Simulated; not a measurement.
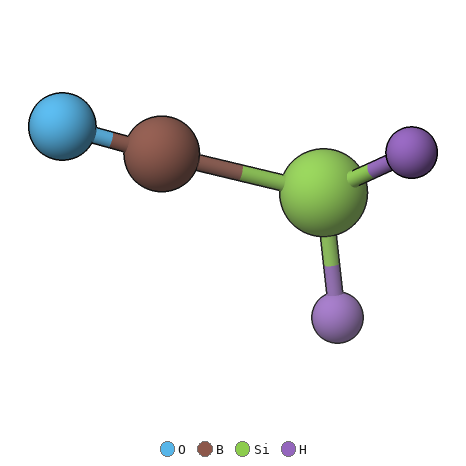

State: neutral, doublet. Computed geometry: PBE0-D4/def2-TZVP optimisation. No frequency run is at hand to confirm it as a minimum. Level of theory: UHF-CCSD(T), frozen core/def2-TZVPP.

What is the T1 diagnostic?

Answer. 0.021.

What is the ⟨S²⟩ of the determinant?

Answer. 0.759.

Time and hardware: the CCSD(T)/def2-TZVPP run behind this (5 atoms in its input) took 12 s of wall time on 2 threads of Arm Neoverse V1. The host was shared, and the program was a development build.
